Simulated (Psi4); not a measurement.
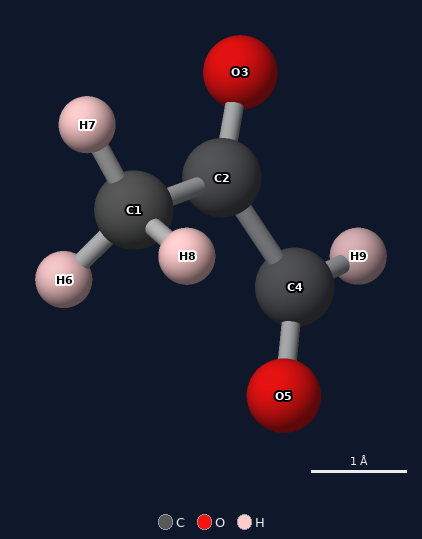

The structure (ball-and-stick view, seen at a tilt; atoms are numbered from 1 in the order of the input).

# Energy and gradient calculation, with input and output: C$_{3}$H$_{4}$O$_{2}$

The run: energy and gradient calculation of C$_{3}$H$_{4}$O$_{2}$, SMILES CC(=O)C=O. Method and program: revPBE/6-31G*, RKS (Psi4 1.11).

The geometry comes from this level: PBE0-D4/def2-TZVP.

The program's output:
```
Psi4 1.11 release

gradient() will perform analytic gradient computation.

   => Loading Basis Set <=

    Name: 6-31G*
    Role: ORBITAL
    Keyword: BASIS

         ---------------------------------------------------------
                                   SCF
                              RKS Reference
                        1 Threads,   2098 MiB Core
         ---------------------------------------------------------

  ==> Geometry <==

    Molecular point group: c1
    Full point group: C1

    Geometry (in Angstrom), charge = 0, multiplicity = 1:

       Center              X                  Y                   Z               Mass
    ------------   -----------------  -----------------  -----------------  -----------------
         C           -0.000436593556    -0.560893776493    -1.485583089869    12.000000000000
         C           -0.000436593556    -0.560893776493     0.005862910131    12.000000000000
         O           -0.000436593556    -1.543759789983     0.702359741728    15.994914619570
         C            0.000818530581     0.799572404274     0.705099482783    12.000000000000
         O            0.000136085001     1.841772807705     0.115570940603    15.994914619570
         H           -0.863986283496    -0.002325011584    -1.855868286167     1.007825032230
         H           -0.015334706903    -1.582153737806    -1.859698968358     1.007825032230
         H            0.882418975699    -0.031129842100    -1.853387584923     1.007825032230
         H            0.002322089521     0.722486312655     1.811077287277     1.007825032230

  Running in c1 symmetry.

  Rotational constants: A =      0.30691  B =      0.14909  C =      0.10221 [cm^-1]
  Rotational constants: A =   9200.92858  B =   4469.45998  C =   3064.27438 [MHz]
  Nuclear repulsion =  160.594018218054231

  Charge       = 0
  Multiplicity = 1
  Electrons    = 38
  Nalpha       = 19
  Nbeta        = 19

  ==> Algorithm <==

  SCF Algorithm Type is PK.
  DIIS enabled.
  MOM disabled.
  Fractional occupation disabled.
  Guess Type is SAD.
  Energy threshold   = 1.00e-09
  Density threshold  = 1.00e-08
  Integral threshold = 1.00e-12

  ==> Primary Basis <==

  Basis Set: 6-31G*
    Blend: 6-31G*
    Number of shells: 38
    Number of basis functions: 78
    Number of Cartesian functions: 83
    Spherical Harmonics?: true
    Max angular momentum: 2

  ==> DFT Potential <==

   => LibXC <=

    Version 7.1.2

   => Composite Functional: REVPBE <=

    revPBE GGA Exchange-Correlation Functional

    Deriv               =              1
    GGA                 =           TRUE
    Meta                =          FALSE

    Exchange Hybrid     =          FALSE
    MP2 Hybrid          =          FALSE

   => Exchange Functionals <=

    1.0000   XC_GGA_X_PBE_R

   => Correlation Functionals <=

    1.0000     XC_GGA_C_PBE

   => LibXC Density Thresholds  <==

    XC_GGA_C_PBE:  1.00E-12
    XC_GGA_X_PBE_R:  1.00E-15

   => Molecular Quadrature <=

    Radial Scheme          =       TREUTLER
    Pruning Scheme         =           NONE
    Nuclear Scheme         =       TREUTLER

    Blocking Scheme        =         OCTREE
    BS radius alpha        =              1
    Pruning alpha          =              1
    Radial Points          =             99
    Spherical Points       =            590
    Total Points           =         492287
    Total Blocks           =           3527
    Max Points             =            256
    Max Functions          =             77
    Weights Tolerance      =       1.00E-15

  ==> Integral Setup <==

  Using in-core PK algorithm.
   Calculation information:
      Number of atoms:                   9
      Number of AO shells:              38
      Number of primitives:             91
      Number of atomic orbitals:        83
      Number of basis functions:        78

      Integral cutoff                 1.00e-12
      Number of threads:                 1

  Performing in-core PK
  Using 9495642 doubles for integral storage.
  We computed 260838 shell quartets total.
  Whereas there are 274911 unique shell quartets.

  ==> DiskJK: Disk-Based J/K Matrices <==

    J tasked:                  Yes
    K tasked:                   No
    wK tasked:                  No
    Memory [MiB]:              613
    Schwarz Cutoff:          1E-12

  Cached 100.0% of DFT collocation blocks in 0.938 [GiB].

  Minimum eigenvalue in the overlap matrix is 4.7941537234E-03.
  Reciprocal condition number of the overlap matrix is 9.8987611112E-04.
    Using symmetric orthogonalization.

  ==> Pre-Iterations <==

  SCF Guess: Superposition of Atomic Densities via on-the-fly atomic UHF (no occupation information).

   -------------------------
    Irrep   Nso     Nmo
   -------------------------
     A         78      78
   -------------------------
    Total      78      78
   -------------------------

  ==> Iterations <==

                        Total Energy        Delta E     RMS |[F,P]|

   @RKS iter SAD:  -266.55467426148766   -2.66555e+02   0.00000e+00
   @RKS iter   1:  -266.77118365513729   -2.16509e-01   1.02881e-02 ADIIS/DIIS
   @RKS iter   2:  -266.29895210634288    4.72232e-01   1.68690e-02 ADIIS/DIIS
   @RKS iter   3:  -266.98591195052472   -6.86960e-01   5.37441e-03 ADIIS/DIIS
   @RKS iter   4:  -267.06216569241047   -7.62537e-02   1.34648e-03 ADIIS/DIIS
   @RKS iter   5:  -267.06667561470050   -4.50992e-03   3.00027e-04 ADIIS/DIIS
   @RKS iter   6:  -267.06694632468515   -2.70710e-04   7.08063e-05 DIIS
   @RKS iter   7:  -267.06695893124424   -1.26066e-05   3.19337e-05 DIIS
   @RKS iter   8:  -267.06696126590589   -2.33466e-06   1.23051e-05 DIIS
   @RKS iter   9:  -267.06696162570552   -3.59800e-07   1.89474e-06 DIIS
   @RKS iter  10:  -267.06696163565567   -9.95016e-09   6.09277e-07 DIIS
   @RKS iter  11:  -267.06696163672501   -1.06934e-09   4.27517e-08 DIIS
   @RKS iter  12:  -267.06696163673013   -5.11591e-12   7.67130e-09 DIIS
  Energy and wave function converged.

  ==> Post-Iterations <==

   Electrons on quadrature grid:
      Ntotal   =   38.0000006838 ; deviation = 6.838e-07

    Orbital Energies [Eh]
    ---------------------

    Doubly Occupied:

       1A    -18.808303     2A    -18.796895     3A    -10.001393
       4A     -9.998477     5A     -9.911742     6A     -0.992544
       7A     -0.976308     8A     -0.696503     9A     -0.606368
      10A     -0.491428    11A     -0.435400    12A     -0.419355
      13A     -0.413690    14A     -0.380148    15A     -0.365518
      16A     -0.360495    17A     -0.333409    18A     -0.260170
      19A     -0.200075

    Virtual:

      20A     -0.123481    21A     -0.002645    22A      0.089725
      23A      0.101629    24A      0.131496    25A      0.140082
      26A      0.192934    27A      0.215740    28A      0.280967
      29A      0.294679    30A      0.477004    31A      0.493637
      32A      0.521902    33A      0.534981    34A      0.601263
      35A      0.626517    36A      0.629510    37A      0.649517
      38A      0.713354    39A      0.779335    40A      0.788844
      41A      0.790309    42A      0.812679    43A      0.864066
      44A      0.890322    45A      0.925953    46A      0.936598
      47A      0.943450    48A      1.018495    49A      1.046471
      50A      1.087947    51A      1.255394    52A      1.258985
      53A      1.331957    54A      1.436840    55A      1.542122
      56A      1.619530    57A      1.630604    58A      1.643996
      59A      1.668930    60A      1.724198    61A      1.734264
      62A      1.841353    63A      1.863117    64A      1.905263
      65A      1.974126    66A      2.038009    67A      2.055682
      68A      2.144948    69A      2.247647    70A      2.257641
      71A      2.377051    72A      2.437819    73A      2.484598
      74A      2.520732    75A      2.788624    76A      2.864885
      77A      2.916536    78A      2.960775

    Final Occupation by Irrep:
              A
    DOCC [    19 ]
    NA   [    19 ]
    NB   [    19 ]

  @RKS Final Energy:  -267.06696163673013

   => Energetics <=

    Nuclear Repulsion Energy =            160.5940182180542308
    One-Electron Energy =                -681.2876127041101881
    Two-Electron Energy =                 288.4782983517011417
    DFT Exchange-Correlation Energy =     -34.8516655023752833
    Empirical Dispersion Energy =           0.0000000000000000
    VV10 Nonlocal Energy =                  0.0000000000000000
    Total Energy =                       -267.0669616367301273

Computation Completed

Properties will be evaluated at   0.000000,   0.000000,   0.000000 [a0]

Properties computed using the SCF density matrix

 Multipole Moments:

 ------------------------------------------------------------------------------------
     Multipole            Electronic (a.u.)      Nuclear  (a.u.)        Total (a.u.)
 ------------------------------------------------------------------------------------

 L = 1.  Multiply by 2.5417464519 to convert [e a0] to [Debye]
 Dipole X            :         -0.0028937            0.0050797            0.0021860
 Dipole Y            :          0.8125909           -0.8358429           -0.0232520
 Dipole Z            :          3.1291989           -3.5189654           -0.3897665
 Magnitude           :                                                    0.3904655

 ------------------------------------------------------------------------------------

	total time  =         12 seconds =       0.20 minutes

         ------------------------------------------------------------
                                   SCF GRAD
         ------------------------------------------------------------

  ==> Geometry <==

    Molecular point group: c1
    Full point group: C1

    Geometry (in Angstrom), charge = 0, multiplicity = 1:

       Center              X                  Y                   Z               Mass
    ------------   -----------------  -----------------  -----------------  -----------------
         C           -0.000436593556    -0.560893776493    -1.485583089869    12.000000000000
         C           -0.000436593556    -0.560893776493     0.005862910131    12.000000000000
         O           -0.000436593556    -1.543759789983     0.702359741728    15.994914619570
         C            0.000818530581     0.799572404274     0.705099482783    12.000000000000
         O            0.000136085001     1.841772807705     0.115570940603    15.994914619570
         H           -0.863986283496    -0.002325011584    -1.855868286167     1.007825032230
         H           -0.015334706903    -1.582153737806    -1.859698968358     1.007825032230
         H            0.882418975699    -0.031129842100    -1.853387584923     1.007825032230
         H            0.002322089521     0.722486312655     1.811077287277     1.007825032230

  Nuclear repulsion =  160.594018218054231

  ==> Basis Set <==

  Basis Set: 6-31G*
    Blend: 6-31G*
    Number of shells: 38
    Number of basis functions: 78
    Number of Cartesian functions: 83
    Spherical Harmonics?: true
    Max angular momentum: 2

  ==> DirectJKGrad: Integral-Direct SCF Gradients <==

    Gradient:                    1
    J tasked:                  Yes
    K tasked:                   No
    wK tasked:                  No
    Integrals threads:           1
    Schwarz Cutoff:          1E-12

  ==> DFT Potential <==

   => LibXC <=

    Version 7.1.2

   => Composite Functional: REVPBE <=

    revPBE GGA Exchange-Correlation Functional

    Deriv               =              1
    GGA                 =           TRUE
    Meta                =          FALSE

    Exchange Hybrid     =          FALSE
    MP2 Hybrid          =          FALSE

   => Exchange Functionals <=

    1.0000   XC_GGA_X_PBE_R

   => Correlation Functionals <=

    1.0000     XC_GGA_C_PBE

   => LibXC Density Thresholds  <==

    XC_GGA_C_PBE:  1.00E-12
    XC_GGA_X_PBE_R:  1.00E-15

   => Molecular Quadrature <=

    Radial Scheme          =       TREUTLER
    Pruning Scheme         =           NONE
    Nuclear Scheme         =       TREUTLER

    Blocking Scheme        =         OCTREE
    BS radius alpha        =              1
    Pruning alpha          =              1
    Radial Points          =             99
    Spherical Points       =            590
    Total Points           =         492287
    Total Blocks           =           3527
    Max Points             =            256
    Max Functions          =             77
    Weights Tolerance      =       1.00E-15

  -Total Gradient:
     Atom            X                  Y                   Z
    ------   -----------------  -----------------  -----------------
       1       -0.000006454578    -0.000919324982     0.005452694286
       2        0.000035271206    -0.022089051330     0.011430327988
       3        0.000012816641     0.037087853210    -0.024863965302
       4       -0.000036897379     0.024788707207    -0.014311334510
       5        0.000027459233    -0.040530276500     0.020551380500
       6        0.005939967900    -0.003566288884     0.003796531104
       7        0.000092515679     0.006998200244     0.003515097078
       8       -0.006050470931    -0.003380846152     0.003796151366
       9       -0.000014096831     0.001606329735    -0.009369870087

	total time  =          3 seconds =       0.05 minutes

Properties will be evaluated at   0.000000,   0.000000,   0.000000 [a0]
OEProp: No title given, name of density matrix used for the following properties is 'SCF density'

 Multipole Moments:

 ------------------------------------------------------------------------------------
     Multipole            Electronic (a.u.)      Nuclear  (a.u.)        Total (a.u.)
 ------------------------------------------------------------------------------------

 L = 1.  Multiply by 2.5417464519 to convert [e a0] to [Debye]
 Dipole X            :         -0.0028937            0.0050797            0.0021860
 Dipole Y            :          0.8125909           -0.8358429           -0.0232520
 Dipole Z            :          3.1291989           -3.5189654           -0.3897665
 Magnitude           :                                                    0.3904655

 L = 2.  Multiply by 1.3450342976 to convert [e a0^2] to [Debye ang]
 Quadrupole XX       :        -25.4146706            5.4472454          -19.9674252
 Quadrupole XY       :         -0.0543986            0.0526420           -0.0017566
 Quadrupole XZ       :         -0.0248305            0.0204105           -0.0044200
 Quadrupole YY       :       -229.5483884          202.9788265          -26.5695619
 Quadrupole YZ       :        -18.2558018           20.3690962            2.1132944
 Quadrupole ZZ       :       -140.8094652          121.0449608          -19.7645044
 Traceless XX        :        106.5095041         -104.3764321            2.1330720
 Traceless YY        :        -97.6242137           93.1551489           -4.4690648
 Traceless ZZ        :         -8.8852904           11.2212832            2.3359928

 ------------------------------------------------------------------------------------
  Mulliken Charges: (a.u.)
   Center  Symbol    Alpha    Beta     Spin     Total
       1     C     3.28548  3.28548  0.00000 -0.57097
       2     C     2.82576  2.82576  0.00000  0.34849
       3     O     4.17414  4.17414  0.00000 -0.34828
       4     C     2.92721  2.92721  0.00000  0.14558
       5     O     4.15192  4.15192  0.00000 -0.30385
       6     H     0.39934  0.39934  0.00000  0.20131
       7     H     0.40242  0.40242  0.00000  0.19516
       8     H     0.39928  0.39928  0.00000  0.20143
       9     H     0.43444  0.43444  0.00000  0.13112

   Total alpha = 19.00000, Total beta = 19.00000, Total charge =  0.00000

  Lowdin Charges: (a.u.)
   Center  Symbol    Alpha    Beta     Spin     Total
       1     C     3.20099  3.20099  0.00000 -0.40199
       2     C     2.96941  2.96941  0.00000  0.06118
       3     O     4.06673  4.06673  0.00000 -0.13347
       4     C     2.99409  2.99409  0.00000  0.01182
       5     O     4.06188  4.06188  0.00000 -0.12376
       6     H     0.41815  0.41815  0.00000  0.16370
       7     H     0.42318  0.42318  0.00000  0.15364
       8     H     0.41797  0.41797  0.00000  0.16405
       9     H     0.44760  0.44760  0.00000  0.10481

  Total alpha = 19.00000, Total beta = 19.00000, Total charge =  0.00000
```

Standard output:
```
gradient / Eh bohr^-1
[[-6.0000e-06 -9.1900e-04  5.4530e-03]
 [ 3.5000e-05 -2.2089e-02  1.1430e-02]
 [ 1.3000e-05  3.7088e-02 -2.4864e-02]
 [-3.7000e-05  2.4789e-02 -1.4311e-02]
 [ 2.7000e-05 -4.0530e-02  2.0551e-02]
 [ 5.9400e-03 -3.5660e-03  3.7970e-03]
 [ 9.3000e-05  6.9980e-03  3.5150e-03]
 [-6.0500e-03 -3.3810e-03  3.7960e-03]
 [-1.4000e-05  1.6060e-03 -9.3700e-03]]
energy = -267.0669616367 Eh
CURRENT ENERGY                                   -267.0669616367
CURRENT REFERENCE ENERGY                         -267.0669616367
DD SOLVATION ENERGY                                 0.0000000000
DFT FUNCTIONAL TOTAL ENERGY                      -267.0669616367
DFT TOTAL ENERGY                                 -267.0669616367
DFT VV10 ENERGY                                     0.0000000000
DFT XC ENERGY                                     -34.8516655024
GRID ELECTRONS ALPHA                               19.0000003419
GRID ELECTRONS BETA                                19.0000003419
GRID ELECTRONS TOTAL                               38.0000006838
NUCLEAR REPULSION ENERGY                          160.5940182181
ONE-ELECTRON ENERGY                              -681.2876127041
PCM POLARIZATION ENERGY                             0.0000000000
PE ENERGY                                           0.0000000000
SCF ITERATION ENERGY                             -267.0669616367
SCF ITERATIONS                                     12.0000000000
SCF TOTAL ENERGY                                 -267.0669616367
TWO-ELECTRON ENERGY                               288.4782983517
XC GRID RADIAL POINTS                              99.0000000000
XC GRID SPHERICAL POINTS                          590.0000000000
XC GRID TOTAL POINTS                           492287.0000000000
```

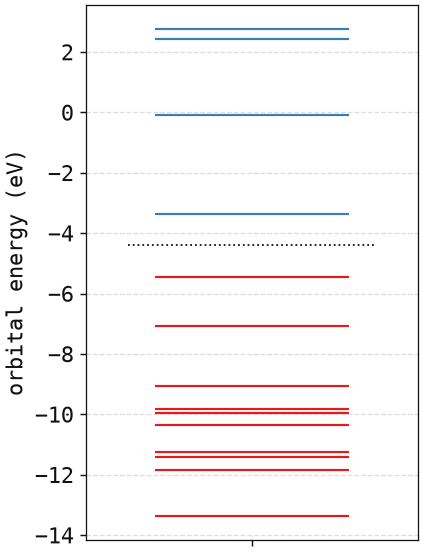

Orbital energies near the frontier; the dotted line parts filled from empty levels, and levels within 0.02 eV of each other stand side by side. Highest filled −5.44 eV, lowest empty −3.36 eV, 2.08 eV apart.

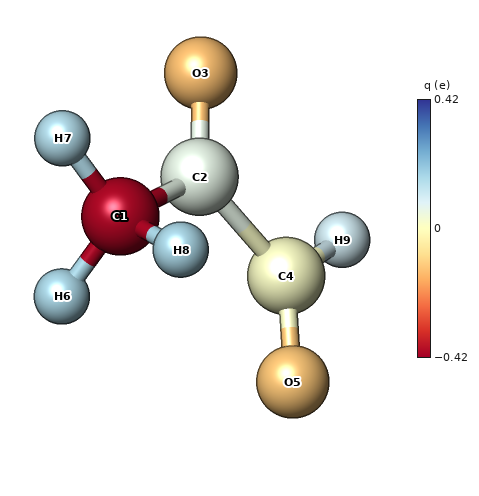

Löwdin charges, as the colour of each atom (ball-and-stick view, seen at a tilt; atoms are numbered from 1 in the order of the input). By element: C −0.40 to +0.06, O −0.13 to −0.12 and H +0.10 to +0.16 e.

This output came from the following input.

The input (calc.py):
```python
import psi4

psi4.set_memory(2200000000)
psi4.set_num_threads(1)
psi4.set_output_file('psi4.out', False)

m = psi4.geometry("""
C
C 1 1.491446
O 2 1.20463 1 125.32286
C 2 1.529641 3 117.4754 1 -179.94701
O 4 1.197383 2 123.30322 3 -179.95449
H 1 1.093082 2 109.80094 3 122.89595
H 1 1.08773 6 110.63692 2 121.75011
H 1 1.093327 7 110.50493 6 -117.13839
H 4 1.108662 5 123.48205 2 -179.99386
symmetry c1
no_reorient
no_com
""")

psi4.set_options({
    'basis': '6-31G*',
    'puream': True,
    'e_convergence': 1e-09,
    'd_convergence': 1e-08,
    'scf_type': 'pk',
    'dft_radial_points': 99,
    'dft_spherical_points': 590,
})

E, wfn = psi4.gradient("revpbe", molecule=m, return_wfn=True)
psi4.oeprop(wfn, "MULLIKEN_CHARGES", "QUADRUPOLE", "LOWDIN_CHARGES")
print('gradient / Eh bohr^-1')
print(E.np.round(6))
print(f'energy = {wfn.energy():.10f} Eh')
for k, v in sorted(psi4.core.scalar_variables().items()):
    print(f'{k:45s} {v:18.10f}')
```

Command:
```bash
python calc.py
```

Summary:

```tsv
quantity	value
outcome	converged
total energy	−267.066962 hartree
basis functions	78
largest force	2.337 eV/Å
HOMO	−5.44 eV
LUMO	−3.36 eV
dipole moment	0.99 D
hardware	1 thread of AMD EPYC (Zen 5), 32 GiB of memory available, shared host
wall time	16 s
peak memory	1.3 GiB
```
